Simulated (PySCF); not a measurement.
## Run report: C3H9PSi (charge +2), NMR shielding calculation

System: C3H9PSi, charge +2.
Method: GIAO OLYP/pcSseg-1 NMR shielding, non-relativistic, gas phase (PySCF 2.14.0).

Some settings of this run were made unusual or wrong on purpose. The geometry comes from this level: GFN2-xTB. Figures and captions count atoms from 1; the log counts them from 0 in places.

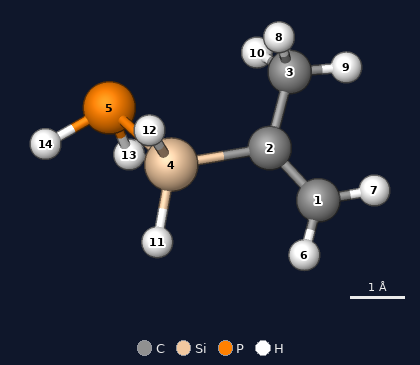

*The input geometry (ball-and-stick view, seen at a tilt; atoms are numbered from 1 in the order of the input).*

Input
```
{"job": {"kind": "nmr", "xc": "OLYP", "basis": "pcSseg-1", "pop": false, "scf": {"max_cycle": 98}}, "charge": 2, "multiplicity": 1}
C     -1.604646    -1.226443     0.109979
C     -0.798895    -0.179891    -0.005489
C     -1.095395     1.119637     0.677490
Si     0.799401    -0.232480    -1.016439
P      2.395937     0.677791     0.275299
H     -1.396629    -2.163854    -0.377620
H     -2.511252    -1.190621     0.696330
H     -1.239563     1.906746    -0.062274
H     -1.987595     1.051759     1.297302
H     -0.250097     1.411418     1.303488
H      1.080927    -1.610660    -1.438161
H      0.704168     0.628949    -2.203316
H      2.447980    -0.370031     1.178885
H      3.454981     0.177207    -0.457641
```

The first line tells a small driver script what to run in PySCF; the rest is the geometry in Å.

Command:
```bash
OMP_NUM_THREADS=1 python <driver script> task.json out
```

What the program printed
```
final grid: 105824 points
cycle   1  E = -749.3214031690  dE =  1.241e+00  |g| = 6.717e-01  |ddm| = 3.379e+00
cycle   2  E = -742.7931356905  dE =  6.528e+00  |g| = 3.671e+00  |ddm| = 6.085e+00
cycle   3  E = -749.1060962306  dE = -6.313e+00  |g| = 1.012e+00  |ddm| = 5.506e+00
cycle   4  E = -749.3770558080  dE = -2.710e-01  |g| = 5.471e-01  |ddm| = 7.043e-01
cycle   5  E = -749.3889654060  dE = -1.191e-02  |g| = 5.106e-01  |ddm| = 1.710e+00
cycle   6  E = -749.5912724945  dE = -2.023e-01  |g| = 1.524e-01  |ddm| = 1.045e+00
cycle   7  E = -749.4480866911  dE =  1.432e-01  |g| = 4.733e-01  |ddm| = 8.500e-01
cycle   8  E = -749.4750862144  dE = -2.700e-02  |g| = 4.382e-01  |ddm| = 1.073e-01
cycle   9  E = -749.4710714524  dE =  4.015e-03  |g| = 4.434e-01  |ddm| = 1.571e-02
cycle  10  E = -749.5434875959  dE = -7.242e-02  |g| = 3.190e-01  |ddm| = 3.088e-01
cycle  11  E = -749.5043562937  dE =  3.913e-02  |g| = 3.941e-01  |ddm| = 1.798e-01
cycle  12  E = -749.4934995564  dE =  1.086e-02  |g| = 3.880e-01  |ddm| = 1.296e+00
cycle  13  E = -749.6002238462  dE = -1.067e-01  |g| = 4.520e-02  |ddm| = 7.872e-01
cycle  14  E = -749.5464352494  dE =  5.379e-02  |g| = 3.061e-01  |ddm| = 4.758e-01
cycle  15  E = -749.5157237427  dE =  3.071e-02  |g| = 3.714e-01  |ddm| = 1.663e-01
cycle  16  E = -749.5041818005  dE =  1.154e-02  |g| = 3.908e-01  |ddm| = 6.164e-02
cycle  17  E = -749.4957870358  dE =  8.395e-03  |g| = 4.060e-01  |ddm| = 5.062e-02
cycle  18  E = -749.5104225867  dE = -1.464e-02  |g| = 3.809e-01  |ddm| = 5.978e-02
cycle  19  E = -749.5092980097  dE =  1.125e-03  |g| = 3.830e-01  |ddm| = 4.671e-03
cycle  20  E = -749.4839450283  dE =  2.535e-02  |g| = 4.208e-01  |ddm| = 1.008e-01
cycle  21  E = -749.5893938246  dE = -1.054e-01  |g| = 1.425e-01  |ddm| = 5.369e-01
cycle  22  E = -749.4891306088  dE =  1.003e-01  |g| = 4.052e-01  |ddm| = 8.710e-01
cycle  23  E = -749.5803783563  dE = -9.125e-02  |g| = 2.013e-01  |ddm| = 9.323e-01
cycle  24  E = -749.5800674138  dE =  3.109e-04  |g| = 1.988e-01  |ddm| = 5.287e-02
cycle  25  E = -749.5776299458  dE =  2.437e-03  |g| = 2.079e-01  |ddm| = 3.828e-02
cycle  26  E = -749.5801944264  dE = -2.564e-03  |g| = 1.966e-01  |ddm| = 1.984e-02
cycle  27  E = -749.5863286213  dE = -6.134e-03  |g| = 1.655e-01  |ddm| = 5.658e-02
cycle  28  E = -749.5387876850  dE =  4.754e-02  |g| = 3.285e-01  |ddm| = 2.929e-01
cycle  29  E = -749.5456454294  dE = -6.858e-03  |g| = 3.122e-01  |ddm| = 3.484e-02
cycle  30  E = -749.5203304650  dE =  2.531e-02  |g| = 3.709e-01  |ddm| = 1.077e-01
cycle  31  E = -749.5767420489  dE = -5.641e-02  |g| = 2.111e-01  |ddm| = 8.517e-01
cycle  32  E = -749.5905785926  dE = -1.384e-02  |g| = 1.414e-01  |ddm| = 4.967e-01
cycle  33  E = -749.5866765910  dE =  3.902e-03  |g| = 1.639e-01  |ddm| = 4.166e-02
cycle  34  E = -749.5971374849  dE = -1.046e-02  |g| = 8.632e-02  |ddm| = 1.210e-01
cycle  35  E = -749.5992990127  dE = -2.162e-03  |g| = 5.616e-02  |ddm| = 4.125e-02
cycle  36  E = -749.6006627512  dE = -1.364e-03  |g| = 2.321e-02  |ddm| = 4.681e-02
cycle  37  E = -749.6002907469  dE =  3.720e-04  |g| = 3.538e-02  |ddm| = 8.703e-02
cycle  38  E = -749.6009443445  dE = -6.536e-04  |g| = 1.373e-03  |ddm| = 5.423e-02
cycle  39  E = -749.6009315880  dE =  1.276e-05  |g| = 5.193e-03  |ddm| = 5.942e-03
cycle  40  E = -749.6009436800  dE = -1.209e-05  |g| = 1.758e-03  |ddm| = 4.661e-03
cycle  41  E = -749.6009447009  dE = -1.021e-06  |g| = 1.072e-03  |ddm| = 1.229e-03
cycle  42  E = -749.6009452750  dE = -5.741e-07  |g| = 2.326e-04  |ddm| = 1.222e-03
cycle  43  E = -749.6009453015  dE = -2.651e-08  |g| = 4.745e-05  |ddm| = 2.557e-04
cycle  44  E = -749.6009453021  dE = -6.469e-10  |g| = 3.142e-05  |ddm| = 1.261e-04
converged SCF energy = -749.6009453021

GIAO shielding tensors (ppm)
atom      isotropic    diamagn.    paramagn.     s11        s22        s33       span
  0 C       82.974     250.069    -167.095   -100.730     71.784    277.869    378.598
  1 C     -393.875     267.802    -661.677  -1115.136   -285.203    218.714   1333.850
  2 C      -67.593     250.815    -318.408   -360.428    -11.643    169.293    529.722
  3 Si    -455.788     884.087   -1339.875  -1331.584   -427.872    392.092   1723.677
  4 P    -1315.862     966.064   -2281.926  -3907.283   -622.377    582.074   4489.357
  5 H       25.173      28.631      -3.458     18.911     25.652     30.956     12.045
  6 H       20.253      27.906      -7.652      7.514     23.560     29.686     22.172
  7 H       21.290      27.219      -5.929     10.286     24.511     29.074     18.788
  8 H       23.819      28.426      -4.608     15.995     24.445     31.016     15.022
  9 H       26.549      29.847      -3.298     16.447     25.463     37.736     21.290
 10 H       23.454      28.443      -4.988     19.733     24.098     26.532      6.799
 11 H       22.066      27.601      -5.535     17.737     22.744     25.717      7.980
 12 H       13.318      28.800     -15.482    -12.301     24.843     27.412     39.713
 13 H       13.325      25.684     -12.359    -10.964     22.803     28.138     39.102
```

Outcome

| quantity | value |
| --- | --- |
| outcome | converged |
| total energy | −749.600945 hartree |
| HOMO | −17.51 eV |
| LUMO | −17.32 eV |
| isotropic shielding, C | −393.9 to 83.0 ppm |
| isotropic shielding, Si | −455.8 ppm |
| isotropic shielding, P | −1315.9 ppm |
| isotropic shielding, H | 13.3 to 26.5 ppm |
| hardware | 1 CPU thread, shared host |
| wall time | 46 s |
| peak memory | 0.69 GiB |

Some settings of this run were drawn to be unusual or wrong. It converged; results that depend on the unusual settings are not reference values.

Hardware used: one thread of Arm Neoverse V1. The machine was shared with other jobs.
